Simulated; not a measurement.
# Structure: 1T-CrSeTe bilayer

1T-CrSeTe bilayer; a = 3.530 Å in the plane. This is the relaxed structure, by PBE+U with D3(BJ) dispersion.

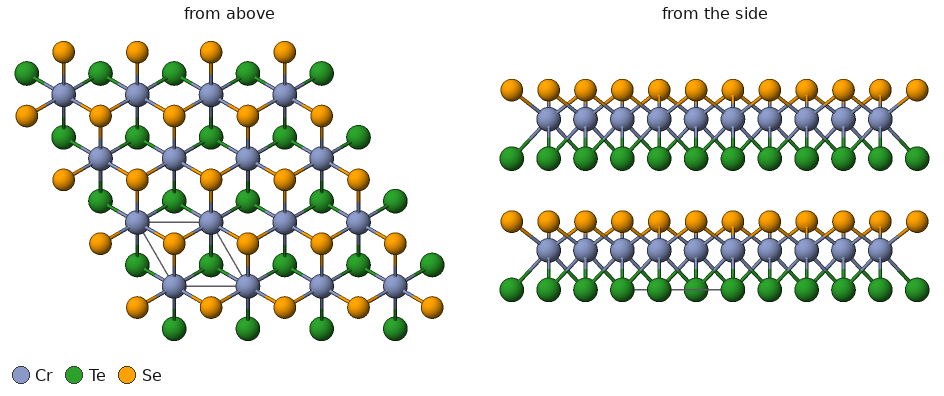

Two layers lie on one another. The gap between them, from the highest nuclei of one to the lowest of the next, measures 3.01 Å, and no bonds cross it. The closest atoms on its two sides are 3.64 Å apart. Around each Cr lie three Se and three Te, at the corners of a distorted octahedron, 2.46–2.78 Å away. Seen from above, the upper and lower neighbours of Cr show at different places, turned by about 60°, which tells the octahedron from a prism.

Measured cost: 7.1 min on 4 threads of Intel Xeon Platinum 8559C (Emerald Rapids), shared host (cell relaxation, PBE+U-D3(BJ), spin-polarised, CrTeSe, 6 atoms, k-mesh 12×12×1, cutoff 420 eV).
